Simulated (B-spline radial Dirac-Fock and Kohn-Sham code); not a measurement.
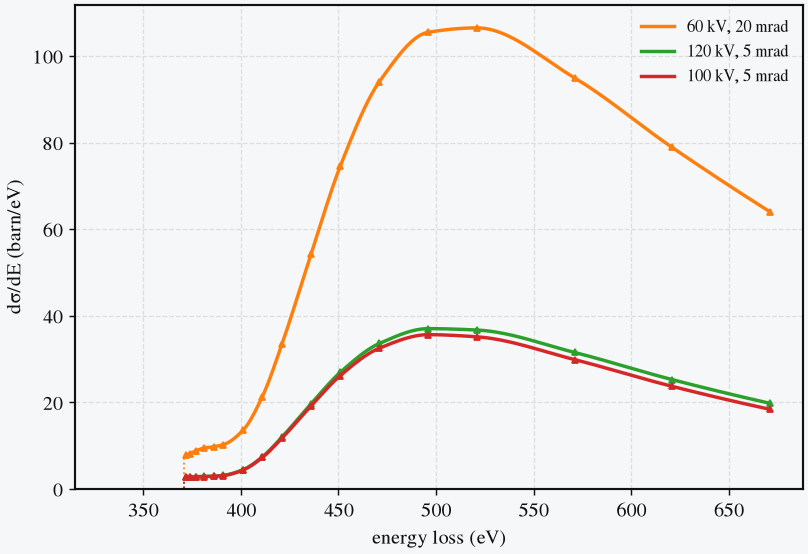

Fig. 1. Energy-differential cross section of an inner-shell edge in electron energy loss, for the beam voltage and collection angle in the key. System: the protactinium atom, N6 (4f5/2) edge at 371.0 eV. Level of theory: the first Born approximation on oscillator strengths in a Dirac–Hartree–Slater potential with a Latter tail, continuum alone (no white lines or fine structure); calculated with a B-spline radial code.

Describe what the figure shows.

The spectrum shows a delayed maximum about 150 eV above the edge: 7.8 b/eV just above threshold, 110 b/eV at most and 64 b/eV 300 eV higher, for 60 kV, 20 mrad. Integrated over the first 100 eV that is 4070 b. For 120 kV, 5 mrad the peak is 37 b/eV. For 100 kV, 5 mrad the peak is 36 b/eV.
